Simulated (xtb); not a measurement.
**C4H5N (SMILES [H]/N=C/C1=CC1) at GFN1-xTB**

What is the electronic atomisation energy of C4H5N at GFN1-xTB? 

Program for the calculation: xtb 6.7.1.

1 further run of the same task is left out (set aside as unsound or not needed).

## (1) The system as given

The species is C4H5N (10 atoms), meant as a singlet with charge 0. SMILES: `[H]/N=C/C1=CC1`. The coordinates come from a GFN2-xTB relaxation. This is one conformer, not always the lowest.

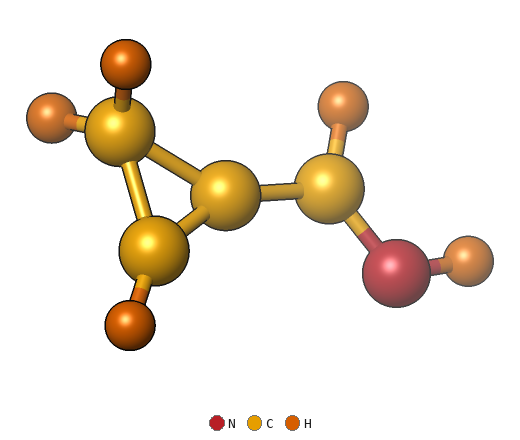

Viewed from a chosen angle; nitrogen red, carbon amber, hydrogen orange.

## (2) Energy and forces at GFN1-xTB

Input file input.inp:

```
$chrg 0
$spin 0
$end
```

Input file in.coord:

```
$coord angs
    -1.8106400    -0.8269900     1.0236900  N
    -0.7803500    -0.0937400     1.0274900  C
     0.0515900    -0.0192900    -0.1272600  C
     0.3482300    -0.3583000    -1.3572200  C
     1.2926600     0.6014800    -0.7032100  C
    -2.3473800    -0.8211800     1.8881100  H
    -0.4461200     0.5216100     1.8761000  H
     0.1400300    -0.9014800    -2.2453300  H
     1.2838900     1.6444200    -1.0015400  H
     2.2681000     0.2534900    -0.3808300  H
$end
```

Started as:

```console
$ xtb in.coord --grad -I input.inp --json --gfn 1 --parallel 1 > in.out
```

Standard output:

```text
* xtb version 6.7.1
[...]
          :  # basis functions                  30          :
[...]
          :  # electrons                        26          :
[...]
          :  Hamiltonian                  GFN1-xTB          :
[...]
          :  net charge                          0          :
          :  unpaired electrons                  0          :
[...]
   *** convergence criteria satisfied after 10 iterations ***
[...]
         ::                     SUMMARY                     ::
         :::::::::::::::::::::::::::::::::::::::::::::::::::::
         :: total energy             -14.220035832966 Eh    ::
         :: gradient norm              0.017566354665 Eh/a0 ::
         :: HOMO-LUMO gap              3.184755667652 eV    ::
         ::.................................................::
         :: SCC energy               -14.456326553281 Eh    ::
         :: -> electrostatic           0.017344178693 Eh    ::
         :: repulsion energy           0.239222388056 Eh    ::
         :: dispersion energy         -0.002931667741 Eh    ::
         :: halogen bond corr.         0.000000000000 Eh    ::
         :: add. restraining           0.000000000000 Eh    ::
         :: total charge               0.000000000000 e     ::
         :::::::::::::::::::::::::::::::::::::::::::::::::::::
[...]
        13        2.0000           -0.4217485             -11.4764 (HOMO)
        14                         -0.3047109              -8.2916 (LUMO)
[...]
     #   Z sym  total        # sym  WBO       # sym  WBO       # sym  WBO
 ---------------------------------------------------------------------------
     1   7 N    3.000 --     2 C    1.851     6 H    0.955     4 C    0.143
     2   6 C    3.974 --     1 N    1.851     3 C    1.122     7 H    0.956
     3   6 C    3.956 --     4 C    1.836     2 C    1.122     5 C    0.946
     4   6 C    3.954 --     3 C    1.836     8 H    0.972     5 C    0.963
                             1 N    0.143
     5   6 C    3.917 --     9 H    0.979    10 H    0.979     4 C    0.963
                             3 C    0.946
     6   1 H    0.982 --     1 N    0.955
     7   1 H    1.003 --     2 C    0.956
     8   1 H    0.997 --     4 C    0.972
     9   1 H    1.011 --     5 C    0.979
    10   1 H    1.011 --     5 C    0.979
 ---------------------------------------------------------------------------
[...]
          | TOTAL ENERGY              -14.220035832966 Eh   |
          | GRADIENT NORM               0.017566354665 Eh/α |
          | HOMO-LUMO GAP               3.184755667652 eV   |
           -------------------------------------------------
[...]
```

Standard error:

```text
normal termination of xtb
```

It took 0.025 s on 1 thread of Intel Xeon 6975P-C (Granite Rapids), shared host.

## (3) The C atom: the energy at GFN1-xTB

Input file xcontrol:

```
$chrg 0
$spin 2
$end
```

Input file start.xyz:

```xyz
1
C
C      0.00000000     0.00000000     0.00000000
```

Run the same way, it converges to -1.73932 Eh (log not shown).

## (4) The H atom: a single-point energy at GFN1-xTB

Input file geom.xyz:

```xyz
1

H      0.000000     0.000000     0.000000
```

Run the same way, it converges to -0.40143 Eh (log not shown).

## (5) The N atom: a single-point energy at GFN1-xTB

Input file input.xyz:

```xyz
1

N      0.00000000     0.00000000     0.00000000
```

Run the same way, it converges to -2.89526 Eh (log not shown).

## (6) Summary of results

At GFN1-xTB:

| quantity | value |
| --- | --- |
| molecule: total energy | -14.22004 Eh |
| molecule: dipole moment | 1.80 D |
| molecule: HOMO energy | -11.48 eV |
| molecule: LUMO energy | -8.29 eV |
| molecule: HOMO–LUMO gap | 3.18 eV |
| molecule: dispersion energy | -7.70 kJ/mol |
| molecule: largest force on an atom | 0.516 eV/Å |
| C atom: total energy | -1.73932 Eh |
| C atom: dipole moment | 0.00 D |
| C atom: HOMO energy (partly filled) | -10.05 eV |
| C atom: LUMO energy | -10.05 eV |
| H atom: total energy | -0.40143 Eh |
| H atom: dipole moment | 0.00 D |
| H atom: HOMO energy (partly filled) | -10.92 eV |
| N atom: total energy | -2.89526 Eh |
| N atom: dipole moment | 0.00 D |
| N atom: HOMO energy (partly filled) | -12.89 eV |
| electronic atomisation energy | 64.228 eV |

In words: The method runs without spin polarisation, so open shells lack the exchange term that lowers high spin: such energies come out too high. The largest force (molecule) is 0.52 eV/Å: the shape isn't a stationary point for this species at this level. Taking the molecule apart into free atoms costs 64.23 eV (6197 kJ/mol), before zero-point energy and without spin-orbit coupling. Tight-binding and semi-empirical models aren't fitted to free atoms, so this value can be far from the true one. Mulliken charges (molecule) run from -0.41 on N1 to +0.20 on H6.
